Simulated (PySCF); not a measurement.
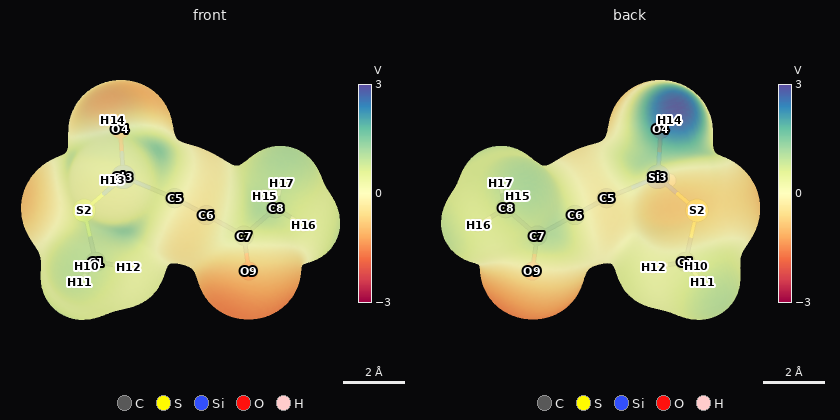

The picture shows: C5H8O2SSi. The molecular electrostatic potential painted on the density surface at 0.002 e/bohr³, seen from the front and from behind; the colour scale runs from red (negative) to blue (positive).

Geometry: GFN2-xTB.

Level of theory: PySCF 2.14.0, PBE0/pcSseg-1, SCF density, gas phase, non-relativistic.

```xyz
17

C    -2.0563   -1.2572    1.7604
S    -2.7505   -1.1447    0.0855
Si   -1.9675    0.7643   -0.5287
O    -2.3851    1.0242   -2.0671
C    -0.1312    0.6191   -0.2974
C     1.0406    0.4165   -0.0748
C     2.4347    0.1965    0.2133
C     3.3100    0.2608   -1.0118
O     2.8384   -0.0184    1.3306
H    -2.4900   -0.4830    2.3855
H    -2.3201   -2.2357    2.1476
H    -0.9772   -1.1497    1.7150
H    -2.5112    1.8708    0.2362
H    -2.5815    0.3142   -2.6731
H     2.9933   -0.4987   -1.7248
H     4.3488    0.0991   -0.7353
H     3.1977    1.2339   -1.4870
```

### Which sites attract a positive test charge, and which a negative one?

A positive charge is drawn to the negative regions and a negative charge to the positive ones. The most negative region (about −1.5 V) lies over O9, the most positive (about +2.8 V) over H14. O9 is a likely acceptor of a hydrogen bond.

Timing: the PBE0/pcSseg-1 NMR shielding run behind this (17 atoms in its input) took 76 s (wall time) on one thread of Intel Xeon at 2.7 GHz, with a peak memory of 0.92 GiB. The host was shared with other jobs, which can slow a run.
